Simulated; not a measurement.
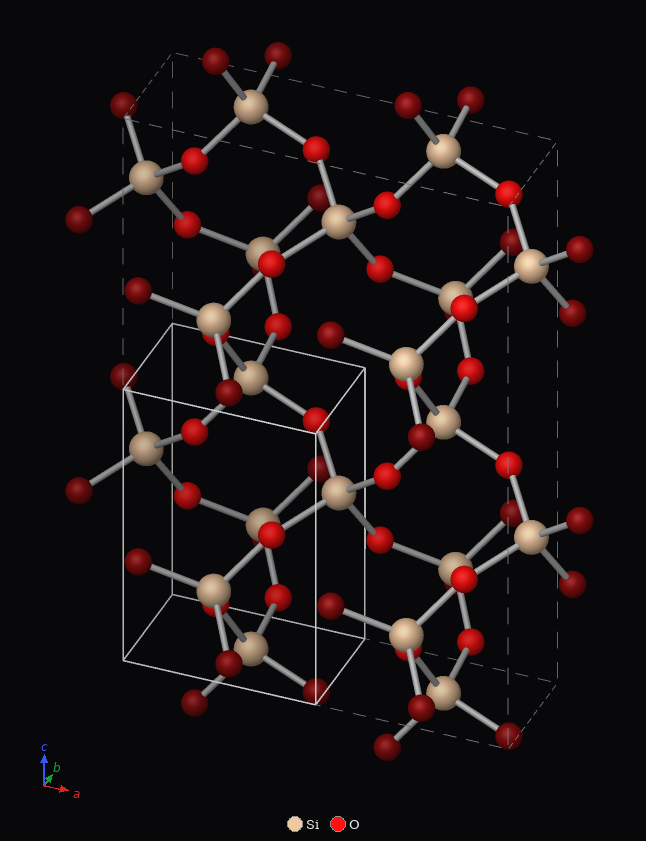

Crystal structure, ball-and-stick style, seen slightly off an axis. A 2×1×2 array of cells is drawn; the simulation cell has the solid edges. Outside the box, the atoms bonded to those within are drawn, in fainter colours.

Input file:
```yaml
crystal:
  lattice:
    - [4.9527962863, 0.0, 0.0]
    - [-2.4763981432, 4.2892474037, 0.0]
    - [0.0, 0.0, 5.4444286969]
  atoms:
    - { symbol: Si, position: [0.5291435653, 0.5291435653, 0.0] }
    - { symbol: Si, position: [0.0, 0.4708564347, 0.6666666667] }
    - { symbol: Si, position: [0.4708564347, 0.0, 0.3333333333] }
    - { symbol: O, position: [0.266034191, 0.4126844442, 0.7862398856] }
    - { symbol: O, position: [0.5873155558, 0.8533497468, 0.1195732189] }
    - { symbol: O, position: [0.1466502532, 0.733965809, 0.4529065522] }
    - { symbol: O, position: [0.4126844442, 0.266034191, 0.2137601144] }
    - { symbol: O, position: [0.733965809, 0.1466502532, 0.5470934478] }
    - { symbol: O, position: [0.8533497468, 0.5873155558, 0.8804267811] }
kpoints:
  mp_grid: { grid: [6, 6, 4] }
hamiltonian:
  xc: pbesol
scf:
  occupations: { method: fixed }
phonons:
  method: dfpt
  dielectric: true
  qpoints: [[0, 0, 0]]
  rigid_motions: translations
```

Calculation details: DFT, PBEsol, plane waves, PAW; a basis cut at 420 eV, a 6×6×4 grid in reciprocal space, no spin polarisation.

### What is the band gap, if any?

An insulator at this level, with a gap of 5.72 eV, indirect; the smallest direct gap is 6.03 eV.

### How large is ε∞?

ε∞ averages 2.5.

The model was built from a structure type filled with these elements by a generator (whether the compound takes this form wasn't checked). Earlier steps of the study may have refined or changed the cell and positions. It was the input of a calculation with the program.

The PBEsol phonon run behind this took 17 s (wall time) on one NVIDIA H100 GPU, with 2 threads of AMD EPYC 7R13 (Zen 3). The host was shared, so the time is rough. The program was a development build.
